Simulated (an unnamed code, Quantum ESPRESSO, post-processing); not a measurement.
# Charging 1T-TiSSe, 1 layer, part 4 of 5

How does the Fermi level of 1T-TiSSe, 1 layer move as charge is added against a counter-electrode?

Quantum ESPRESSO 7.5; plane-wave DFT, PBE, GBRV ultrasoft pseudopotentials; geometry by the unnamed code with PAW datasets.

So far. Step 6 (Ground state: charge 0.0157 e): The electrode's potential over the Fermi level goes from 5.480 to 7.178 eV, the far face's from 5.419 to 5.440 eV. Step 7 (Self-consistent run: charge 0.0314 e): The electrode's potential over the Fermi level goes from 7.178 to 8.891 eV, the far face's from 5.440 to 5.472 eV.

## Step 8: SCF with pw.x: charge 0.0627 e

Input file q5.in:

```
&control
  prefix = 'q5'
  outdir = './out'
  pseudo_dir = './pseudo'
  calculation = 'scf'
  tprnfor = .true.
/
&system
  ibrav = 0
  nat = 3
  ntyp = 3
  ecutwfc = 40
  ecutrho = 200
  occupations = 'smearing'
  smearing = 'fd'
  degauss = 0.004
  assume_isolated = 'esm'
  esm_bc = 'bc3'
  tot_charge = 0.0627
/
&electrons
  conv_thr = 1e-08
  mixing_beta = 0.4
  electron_maxstep = 120
  mixing_mode = 'local-TF'
  startingpot = 'file'
/
ATOMIC_SPECIES
  Se  78.9710  se_pbe_v1.uspp.F.UPF
  Ti  47.8670  ti_pbe_v1.4.uspp.F.UPF
  S   32.0600  s_pbe_v1.4.uspp.F.UPF
CELL_PARAMETERS angstrom
  3.47712380629144 0.00000000000000 0.00000000000000
  -1.73856190314572 3.01127754835202 -0.00000000000000
  0.00000000000000 0.00000000000000 19.25481145020000
ATOMIC_POSITIONS crystal
  Se  0.666666666667 0.333333333333 -0.024958118639
  Ti  0.000000000000 0.000000000000 0.059412200463
  S   0.333333333333 0.666666666667 0.128828260664
K_POINTS automatic
  30 30 1 0 0 0
```

On the command line:

```console
$ cp -r out/q4.save out/q5.save
$ OMP_NUM_THREADS=1 mpirun -n 4 pw.x -nk 4 -in q5.in > q5.out
```

The log of the run:

```text
[banner, memory and clock lines left out]
Program PWSCF v.7.5 starts
[...]
Message from routine setup:
[...]
number of electrons       =        23.94
     number of Kohn-Sham states=           16
     kinetic-energy cutoff     =      40.0000  Ry
     charge density cutoff     =     200.0000  Ry
[...]
number of k points=    91  Fermi-Dirac smearing, width (Ry)=  0.0040
[...]
Dense  grid:    64969 G-vectors     FFT dimensions: (  30,  30, 180)
[...]
The initial density is read from file :
[...]
negative rho (up, down):  4.042E-03 0.000E+00
     Starting wfcs are   18 randomized atomic wfcs
[...]
negative rho (up, down):  3.676E-03 0.000E+00
[...]
estimated scf accuracy    <       0.06023288 Ry
[...]
negative rho (up, down):  3.643E-03 0.000E+00
[...]
estimated scf accuracy    <       0.02936244 Ry
[...]
negative rho (up, down):  3.866E-03 0.000E+00
[...]
estimated scf accuracy    <       0.00643990 Ry
[...]
negative rho (up, down):  3.405E-03 0.000E+00
[...]
estimated scf accuracy    <       0.00337103 Ry
[...]
negative rho (up, down):  3.229E-03 0.000E+00
[...]
estimated scf accuracy    <       0.00583700 Ry
[...]
negative rho (up, down):  3.168E-03 0.000E+00
[...]
estimated scf accuracy    <       0.00109324 Ry
[...]
negative rho (up, down):  3.150E-03 0.000E+00
[...]
estimated scf accuracy    <       0.00024627 Ry
[...]
negative rho (up, down):  3.150E-03 0.000E+00
[...]
estimated scf accuracy    <       0.00014685 Ry
[...]
negative rho (up, down):  3.391E-03 0.000E+00
[...]
estimated scf accuracy    <       0.00012130 Ry
[...]
negative rho (up, down):  3.290E-03 0.000E+00
[...]
estimated scf accuracy    <       0.00200940 Ry
[...]
negative rho (up, down):  3.269E-03 0.000E+00
[...]
estimated scf accuracy    <       0.00070661 Ry
[...]
negative rho (up, down):  3.361E-03 0.000E+00
[...]
estimated scf accuracy    <       0.00002484 Ry
[...]
negative rho (up, down):  3.632E-03 0.000E+00
[...]
estimated scf accuracy    <       0.00024945 Ry
[...]
negative rho (up, down):  3.887E-03 0.000E+00
[...]
estimated scf accuracy    <       0.00027131 Ry
[...]
negative rho (up, down):  3.815E-03 0.000E+00
[...]
estimated scf accuracy    <       0.00009431 Ry
[...]
negative rho (up, down):  3.832E-03 0.000E+00
[...]
estimated scf accuracy    <       0.00000689 Ry
[...]
negative rho (up, down):  3.954E-03 0.000E+00
[...]
estimated scf accuracy    <       0.00000690 Ry
[...]
negative rho (up, down):  4.006E-03 0.000E+00
[...]
estimated scf accuracy    <       0.00000255 Ry
[...]
negative rho (up, down):  4.015E-03 0.000E+00
[...]
estimated scf accuracy    <       0.00000084 Ry
[...]
negative rho (up, down):  4.058E-03 0.000E+00
[...]
estimated scf accuracy    <       0.00000067 Ry
[...]
negative rho (up, down):  4.078E-03 0.000E+00
[...]
estimated scf accuracy    <       0.00000044 Ry
[...]
negative rho (up, down):  4.080E-03 0.000E+00
[...]
estimated scf accuracy    <       0.00000013 Ry
[...]
negative rho (up, down):  4.083E-03 0.000E+00
[...]
estimated scf accuracy    <       0.00000007 Ry
[...]
negative rho (up, down):  4.086E-03 0.000E+00
[...]
estimated scf accuracy    <       0.00000003 Ry
[...]
negative rho (up, down):  4.095E-03 0.000E+00
[...]
the Fermi energy is   -12.3632 ev
!    total energy              =    -187.17898901 Ry
     estimated scf accuracy    <          7.4E-09 Ry
     smearing contrib. (-TS)   =      -0.00021834 Ry
     internal energy E=F+TS    =    -187.17877067 Ry
[...]
one-electron contribution =   -5807.71657030 Ry
     hartree contribution      =    2894.25532826 Ry
     xc contribution           =     -56.12115358 Ry
     ewald contribution        =    2782.40362494 Ry
     convergence has been achieved in  25 iterations
     negative rho (up, down):  4.095E-03 0.000E+00
[...]
Total force =     0.010573     Total SCF correction =     0.000152
[...]
```

This step gave:

```
Fermi energy                                                   : -12.36 eV
vacuum line at the lower end of the cell, over the Fermi level : 5.564 eV
slope of the potential above                                   : 1.083 eV/Å
vacuum line at the upper end of the cell, over the Fermi level : 12.36 eV
```

The electrode's potential over the Fermi level goes from 8.891 to 12.363 eV, the far face's from 5.472 to 5.564 eV.

Gauss's law asks for a slope of 180.95 q/A = 1.084 eV/Å in the gap; the run gives 1.083.

Each curve counts from the Fermi level of its own run.

The potential energy (potential at -0.0314 e) oscillates, so the rows of the table below give means over windows of 2 Å about each position, cut where the curve ends. Its maxima inside the range that stand out by 2 % of the span (Å: eV): 0.3: -3.98, 1.8: -6.91, 4.3: 4.84. Its minima: -0.4: -14.0, 1.2: -13.9, 2.5: -11.2.

The runs together. The potential energy by z; means over each step:

| z (Å) | potential at -0.0314 e (eV) | potential at -0.0157 e (eV) | potential at 0 e (eV) | potential at 0.0157 e (eV) | potential at 0.0314 e (eV) | potential at 0.0627 e (eV) |
| --- | --- | --- | --- | --- | --- | --- |
| -8 | 5.38 | 5.40 | 5.42 | 5.44 | 5.47 | 5.56 |
| -6 | 5.38 | 5.40 | 5.42 | 5.44 | 5.47 | 5.56 |
| -4 | 5.38 | 5.39 | 5.41 | 5.44 | 5.47 | 5.56 |
| -2 | 3.65 | 3.67 | 3.68 | 3.70 | 3.73 | 3.82 |
| 0 | -9.05 | -9.05 | -9.03 | -9.02 | -8.99 | -8.91 |
| 2 | -9.62 | -9.60 | -9.58 | -9.55 | -9.51 | -9.40 |
| 4 | 3.76 | 3.96 | 4.16 | 4.38 | 4.60 | 5.10 |
| 6 | 4.08 | 4.77 | 5.48 | 6.19 | 6.92 | 8.43 |
| 8 | 3.00 | 4.23 | 5.48 | 6.74 | 8.01 | 10.6 |

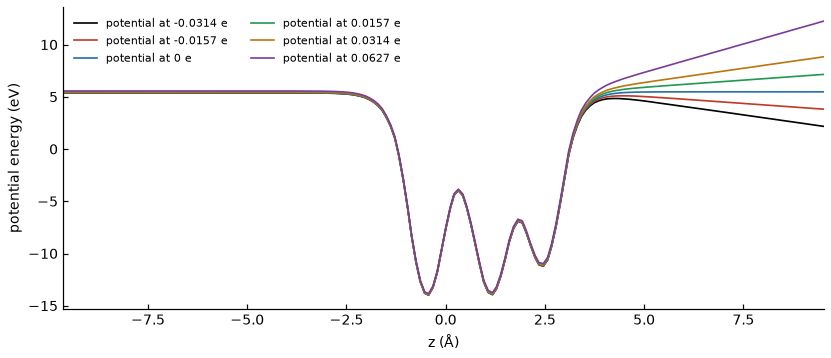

Potential energy, plotted against z.

## Step 9: Potential against charge, and the capacitance

Read from the output:

- mean capacitance (straight-line fit): 1.406 μF/cm²
- effective gap ε₀/C: 6.298 Å

Electrode's potential less the Fermi level against charge of the slab:

| charge of the slab (1e13 e/cm²) | electrode's potential less the Fermi level (eV) |
| --- | --- |
| -3.00 | 2.12 |
| -1.50 | 3.79 |
| 0.00 | 5.48 |
| 1.50 | 7.18 |
| 3.00 | 8.89 |
| 5.99 | 12.4 |

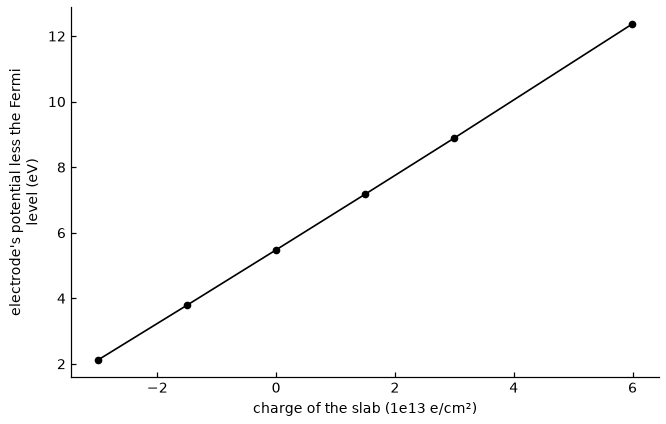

Electrode's potential less the Fermi level, plotted against charge of the slab.

The differential capacitance by charge of the slab:

```csv
charge of the slab (1e13 e/cm²),differential capacitance (μF/cm²)
-2.25,1.44
-0.75,1.42
0.75,1.41
2.25,1.40
4.49,1.38
```

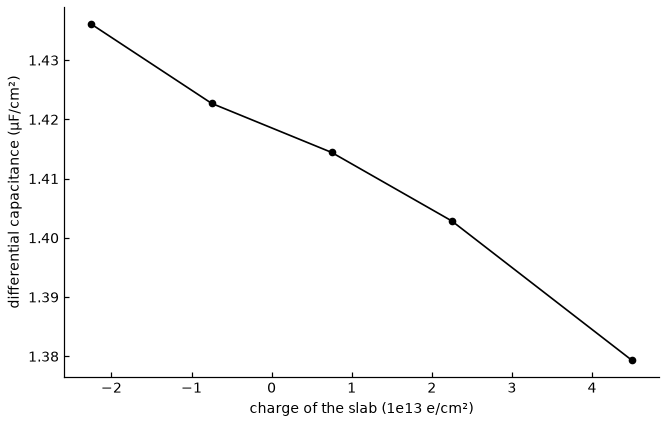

Differential capacitance, plotted against charge of the slab.

## Step 10: Self-consistent run: between two electrodes with a field of -0.004 Ry/bohr

bc2 puts electrodes at both ends of the cell; esm_efield times the cell length sets the bias between them, and the slab stays neutral.

bc2.in, as its differences from the input of step 8:

```diff
@@ -1,3 +1,3 @@
 &control
-  prefix = 'q5'
+  prefix = 'bc2'
   outdir = './out'
@@ -17,7 +17,7 @@
   assume_isolated = 'esm'
-  esm_bc = 'bc3'
-  tot_charge = 0.0627
+  esm_bc = 'bc2'
+  esm_efield = -0.004
 /
 &electrons
-  conv_thr = 1e-08
+  conv_thr = 1e-07
   mixing_beta = 0.4
@@ -25,3 +25,2 @@
   mixing_mode = 'local-TF'
-  startingpot = 'file'
 /
@@ -36,5 +35,5 @@
 ATOMIC_POSITIONS crystal
-  Se  0.666666666667 0.333333333333 -0.024958118639
-  Ti  0.000000000000 0.000000000000 0.059412200463
-  S   0.333333333333 0.666666666667 0.128828260664
+  Se  0.666666666667 0.333333333333 -0.076893189651
+  Ti  0.000000000000 0.000000000000 0.007477129451
+  S   0.333333333333 0.666666666667 0.076893189651
 K_POINTS automatic
```

On the command line:

```console
$ OMP_NUM_THREADS=1 mpirun -n 4 pw.x -nk 4 -in bc2.in > bc2.out
```

The log of the run:

```text
[banner, memory and clock lines left out]
Program PWSCF v.7.5 starts
[citation notice left out]

[...]
Message from routine setup:
[...]
bravais-lattice index     =            0
     lattice parameter (alat)  =       6.5708  a.u.
     unit-cell volume          =    1360.5259 (a.u.)^3
     number of atoms/cell      =            3
     number of atomic types    =            3
     number of electrons       =        24.00
     number of Kohn-Sham states=           16
     kinetic-energy cutoff     =      40.0000  Ry
     charge density cutoff     =     200.0000  Ry
     scf convergence threshold =      1.0E-07
     mixing beta               =       0.4000
     number of iterations used =            8  local-TF  mixing
     Exchange-correlation=  SLA  PW   PBX  PBC
                           (   1   4   3   4   0   0   0)

     Effective Screening Medium Method
     Boundary Conditions: Metal-Slab-Metal
     total charge in unit cell        =   0.0000
     field strength                   =  -0.0040 Ry/a.u.
     grid points for fit at edges     =        4

[...]
PseudoPot. # 1 for Se read from file:
     ./pseudo/se_pbe_v1.uspp.F.UPF
     Pseudo is Ultrasoft + core correction, Zval =  6.0
     Generated by new atomic code, or converted to UPF format
     Using radial grid of  877 points,  6 beta functions with:
                l(1) =   0
                l(2) =   0
                l(3) =   1
                l(4) =   1
                l(5) =   2
                l(6) =   2
     Q(r) pseudized with  8 coefficients,  rinner =    1.300   1.300   1.300
                                                       1.300   1.300

     PseudoPot. # 2 for Ti read from file:
     ./pseudo/ti_pbe_v1.4.uspp.F.UPF
     Pseudo is Ultrasoft + core correction, Zval = 12.0
     Generated by new atomic code, or converted to UPF format
     Using radial grid of  851 points,  6 beta functions with:
                l(1) =   0
                l(2) =   0
                l(3) =   1
                l(4) =   1
                l(5) =   2
                l(6) =   2
     Q(r) pseudized with  6 coefficients,  rinner =    1.000   1.000   1.000
                                                       1.000   1.000

     PseudoPot. # 3 for S  read from file:
     ./pseudo/s_pbe_v1.4.uspp.F.UPF
     Pseudo is Ultrasoft + core correction, Zval =  6.0
     Generated by new atomic code, or converted to UPF format
     Using radial grid of  907 points,  6 beta functions with:
                l(1) =   0
                l(2) =   0
                l(3) =   1
                l(4) =   1
                l(5) =   2
                l(6) =   2
     Q(r) pseudized with  8 coefficients,  rinner =    1.300   1.300   1.300
                                                       1.300   1.300

     atomic species   valence    mass     pseudopotential
     Se                6.00    78.97100     Se( 1.00)
     Ti               12.00    47.86700     Ti( 1.00)
     S                 6.00    32.06000     S ( 1.00)

      6 Sym. Ops. (no inversion) found

[...]
number of k points=    91  Fermi-Dirac smearing, width (Ry)=  0.0040
[...]
Dense  grid:    64969 G-vectors     FFT dimensions: (  30,  30, 180)

     Smooth grid:    46473 G-vectors     FFT dimensions: (  27,  27, 150)

     Initial potential from superposition of free atoms

     starting charge      22.9998, renormalised to      24.0000

     negative rho (up, down):  4.361E-03 0.000E+00
     Starting wfcs are   18 randomized atomic wfcs

     Self-consistent Calculation

     iteration #  1     ecut=    40.00 Ry     beta= 0.40
     Davidson diagonalization with overlap
     ethr =  1.00E-02,  avg # of iterations =  2.0

     Threshold (ethr) on eigenvalues was too large:
     Diagonalizing with lowered threshold

     Davidson diagonalization with overlap
     ethr =  2.40E-04,  avg # of iterations = 10.5

     negative rho (up, down):  2.864E-03 0.000E+00

     total energy              =    -187.25136715 Ry
     estimated scf accuracy    <       0.23172810 Ry

     iteration #  2     ecut=    40.00 Ry     beta= 0.40
[...]
negative rho (up, down):  1.292E-03 0.000E+00

[...]
total energy              =    -187.18372145 Ry
     estimated scf accuracy    <       0.16335580 Ry

     iteration #  3     ecut=    40.00 Ry     beta= 0.40
[...]
negative rho (up, down):  1.335E-03 0.000E+00

[...]
total energy              =    -187.19666664 Ry
     estimated scf accuracy    <       0.03788827 Ry

     iteration #  4     ecut=    40.00 Ry     beta= 0.40
[...]
negative rho (up, down):  1.445E-03 0.000E+00

[...]
total energy              =    -187.21825072 Ry
     estimated scf accuracy    <       0.01065855 Ry

     iteration #  5     ecut=    40.00 Ry     beta= 0.40
[...]
negative rho (up, down):  1.476E-03 0.000E+00

[...]
total energy              =    -187.21921866 Ry
     estimated scf accuracy    <       0.00717849 Ry

     iteration #  6     ecut=    40.00 Ry     beta= 0.40
[...]
negative rho (up, down):  1.403E-03 0.000E+00

[...]
total energy              =    -187.21964786 Ry
     estimated scf accuracy    <       0.00686949 Ry

[...]
iteration # 20     ecut=    40.00 Ry     beta= 0.40
[...]
negative rho (up, down):  4.161E-03 0.000E+00

[...]
total energy              =    -187.22004504 Ry
     estimated scf accuracy    <       0.00000146 Ry

     iteration # 21     ecut=    40.00 Ry     beta= 0.40
[...]
negative rho (up, down):  4.144E-03 0.000E+00

[...]
total energy              =    -187.22004268 Ry
     estimated scf accuracy    <       0.00000050 Ry

     iteration # 22     ecut=    40.00 Ry     beta= 0.40
[...]
negative rho (up, down):  4.098E-03 0.000E+00

[...]
total energy              =    -187.22005072 Ry
     estimated scf accuracy    <       0.00000013 Ry

     iteration # 23     ecut=    40.00 Ry     beta= 0.40
[...]
negative rho (up, down):  4.048E-03 0.000E+00

[...]
End of self-consistent calculation

          k = 0.0000 0.0000 0.0000 (  5881 PWs)   bands (ev):

   -64.1539 -40.3744 -40.3545 -40.3545 -20.1253 -19.0631 -11.0617  -9.1732
    -9.1732  -8.0059  -6.1317  -6.1316  -6.0455  -6.0452  -5.4521  -2.9413

          k = 0.0000 0.0385 0.0000 (  5891 PWs)   bands (ev):

   -64.1538 -40.3742 -40.3557 -40.3548 -20.1130 -19.0582 -11.0473  -9.2224
    -9.1698  -7.9661  -6.3665  -6.3062  -5.9261  -5.8747  -5.4064  -3.0082

[...]
the Fermi energy is    -6.4410 ev

!    total energy              =    -187.22006527 Ry
     estimated scf accuracy    <       0.00000006 Ry
     smearing contrib. (-TS)   =      -0.00051421 Ry
     internal energy E=F+TS    =    -187.21955105 Ry

     The total energy is F=E-TS. E is the sum of the following terms:
     one-electron contribution =   -3083.57976487 Ry
     hartree contribution      =    1537.26309420 Ry
     xc contribution           =     -56.16190436 Ry
     ewald contribution        =    1415.25902398 Ry

     convergence has been achieved in  23 iterations

     negative rho (up, down):  4.048E-03 0.000E+00

     Forces acting on atoms (cartesian axes, Ry/au):

     atom    1 type  1   force =     0.00000000    0.00000000   -0.00081712
     atom    2 type  2   force =    -0.00000000   -0.00000000    0.00153763
     atom    3 type  3   force =    -0.00000000   -0.00000000   -0.00053896

     Total force =     0.001823     Total SCF correction =     0.000586
     SCF correction compared to forces is large: reduce conv_thr to get better values

[...]
```

Read from the output:

* Fermi energy: -6.441 eV
* slope of the potential below: 0.1353 eV/Å
* vacuum line at the lower end of the cell, over the Fermi level: 4.461 eV
* slope of the potential above: 0.1353 eV/Å
* vacuum line at the upper end of the cell, over the Fermi level: 6.441 eV

The potential energy, planar mean oscillates, so the rows of the table below give means over windows of 1 Å about each position, cut where the curve ends. Its maxima inside the range that stand out by 2 % of the span (Å: eV): -3.9: 5.20, -0.6: -4.04, 0.9: -6.83. Its minima: -1.5: -14.0, 0.1: -13.9, 1.4: -11.2.

Electrostatic potential energy of an electron; zero at the Fermi level. Table of potential energy, planar mean by z; means over each step:

```
z (Å)  potential energy, planar mean (eV)
   -9                                4.55
   -8                                4.68
   -7                                4.82
   -6                                4.95
   -5                                5.08
   -4                                5.18
   -3                                4.59
   -2                               -5.08
   -1                               -8.40
    0                               -11.0
    1                               -8.96
    2                               -3.10
    3                                5.03
    4                                5.66
    5                                5.81
    6                                5.95
    7                                6.09
    8                                6.22
    9                                6.36
```

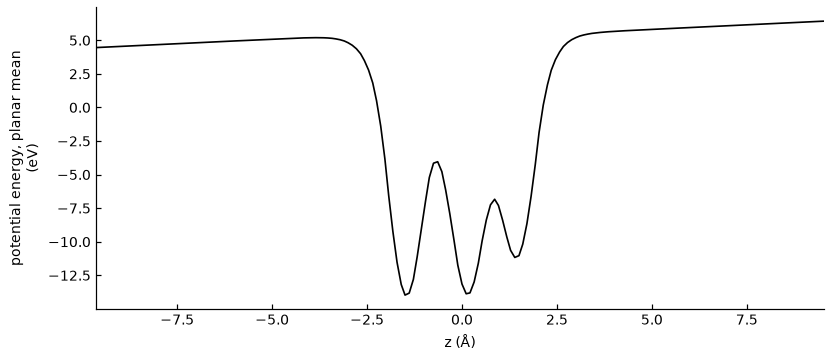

Potential energy, planar mean against z.

The set field of -0.103 V/Å over 19.3 Å is a bias of 1.98 V; the two ends of the cell differ by 1.98 eV. The slope in the vacuum is 0.135 eV/Å in size, more than the set field, because the slab carries little of the drop.

[end of part 4 of 5]

[Logs are printed without paths, hosts, clocks, repeated set-up lines and the standing remarks that a program may print on its own settings, such as how far it seeks lower states.]

[Hosts, paths, dates, database ids (printed as entryN), source tags and the programs' standing remarks are cut or masked in the printed files.]

[Maps of the electrostatic potential energy from the unnamed code leave out the sawtooth potential of an applied field or a dipole correction, so their vacuum need not be flat; planar profiles and work functions include it.]
